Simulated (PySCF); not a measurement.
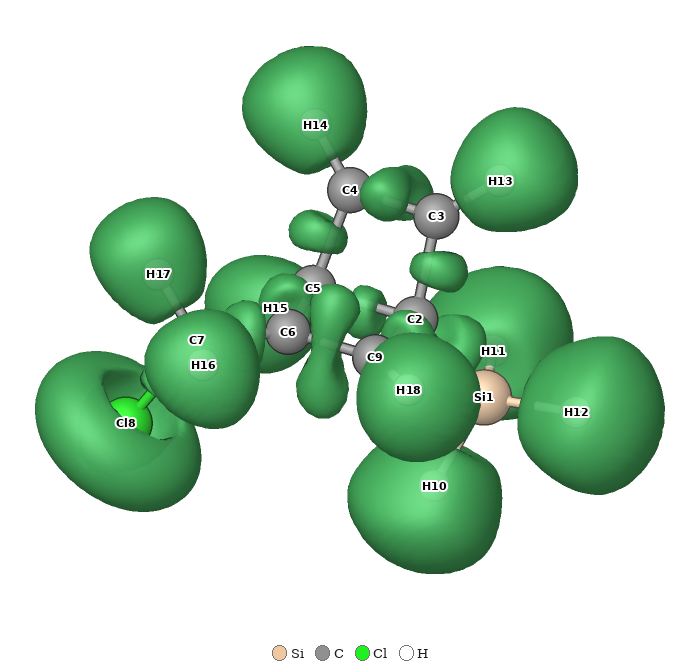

*C7H9ClSi. Isosurface of the electron localisation function at 0.8 (green), seen at an oblique angle. Core shells and regions of very low density are left out.*

Geometry: GFN2-xTB.

These are results of PBE0/pcSseg-1, SCF density, gas phase, non-relativistic (PySCF 2.14.0), not measurements.

```yaml
atoms:
  - { symbol: Si, position_ang: [-2.3852, 0.8176, -0.5026] }
  - { symbol: C, position_ang: [-0.8774, 0.1000, 0.3741] }
  - { symbol: C, position_ang: [-1.0156, -1.0929, 1.2951] }
  - { symbol: C, position_ang: [-0.1187, -1.8280, 0.6465] }
  - { symbol: C, position_ang: [0.1960, -0.7626, -0.3735] }
  - { symbol: C, position_ang: [1.1886, 0.2756, 0.1017] }
  - { symbol: C, position_ang: [2.6417, 0.3615, -0.1328] }
  - { symbol: Cl, position_ang: [2.9555, 0.8065, -1.8545] }
  - { symbol: C, position_ang: [0.2761, 0.9997, 0.7530] }
  - { symbol: H, position_ang: [-1.9191, 1.7090, -1.5636] }
  - { symbol: H, position_ang: [-3.1613, -0.2940, -1.0533] }
  - { symbol: H, position_ang: [-3.1792, 1.5573, 0.4812] }
  - { symbol: H, position_ang: [-1.6184, -1.2308, 2.1727] }
  - { symbol: H, position_ang: [0.2928, -2.8122, 0.7730] }
  - { symbol: H, position_ang: [0.1644, -1.0103, -1.4283] }
  - { symbol: H, position_ang: [3.1068, 1.1350, 0.4776] }
  - { symbol: H, position_ang: [3.1334, -0.5997, 0.0209] }
  - { symbol: H, position_ang: [0.3109, 1.8746, 1.3746] }
```

**What do the ELF domains correspond to?**

The surface consists of eight regions between bonded C–C atoms (shared pairs), one region between bonded C–Cl atoms (shared pairs), one region between bonded C–Si atoms (shared pairs), nine regions around hydrogen nuclei and one ring or bowl of non-bonding electrons around Cl.

Values along some short contacts:
C–C (1.33 Å): the ELF peaks at about 0.90 between the atoms: a short, multiple covalent bond. C–Cl (1.81 Å): the ELF peaks at about 0.90 between the atoms, as expected for a covalent bond.

Run time: the PBE0/pcSseg-1 NMR shielding run behind this (18 atoms in its input) took 99 s (wall time) on one thread of Arm Neoverse N1, with a peak memory of 0.95 GiB. The host was shared with other jobs, which can slow a run.
